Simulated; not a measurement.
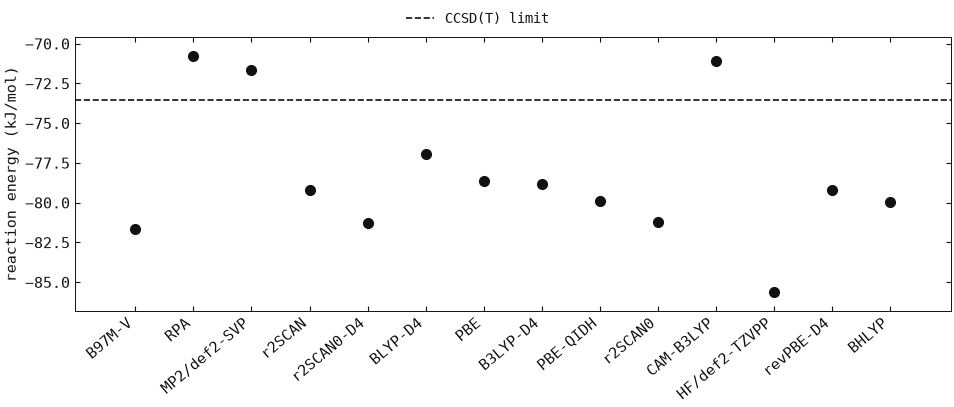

Electronic reaction energy of GaNH₂Cl₂ ([NH2][Ga]([Cl])[Cl]) + HBr (Br) → GaBrCl₂ ([Cl][Ga]([Cl])[Br]) + NH₃ (N) (SMILES in brackets) at several levels (functionals in def2-TZVPP unless a basis is named), isolated molecules at PBE0-D4 triple-zeta geometries, minima by their frequencies, no zero-point or thermal terms. The line is frozen-core CCSD(T) at the basis limit (MP2 extrapolated from triple and quadruple zeta, plus CCSD(T) less MP2 in a smaller set). RPA and PBE-QIDH hold a correlation term that converges slowly with the basis, so part of the distance to the limit is basis error. No dispersion term is added to r2SCAN, PBE, PBE-QIDH, r2SCAN0, CAM-B3LYP and BHLYP. The distance of MP2/def2-SVP to the limit includes basis error.

Q: Which level comes closest to the line (CCSD(T) limit), and which misses most?

A: Closest MP2/def2-SVP (−71.7 kJ/mol), against −73.6 kJ/mol; farthest HF/def2-TZVPP (−85.6 kJ/mol).

Q: Give the values.

A:
| level | kJ/mol | less CCSD(T) limit |
| --- | --- | --- |
| B97M-V | −81.6 | −8.1 |
| RPA | −70.8 | 2.8 |
| MP2/def2-SVP | −71.7 | 1.9 |
| r2SCAN | −79.2 | −5.7 |
| r2SCAN0-D4 | −81.3 | −7.7 |
| BLYP-D4 | −77.0 | −3.4 |
| PBE | −78.6 | −5.1 |
| B3LYP-D4 | −78.8 | −5.3 |
| PBE-QIDH | −79.9 | −6.3 |
| r2SCAN0 | −81.2 | −7.6 |
| CAM-B3LYP | −71.1 | 2.4 |
| HF/def2-TZVPP | −85.6 | −12.1 |
| revPBE-D4 | −79.2 | −5.7 |
| BHLYP | −80.0 | −6.4 |
| CCSD(T) limit | −73.6 | 0.0 |

Note: no scalar relativity up to krypton; outer-core shells are correlated without core-valence functions, which makes the correlated values less sure.
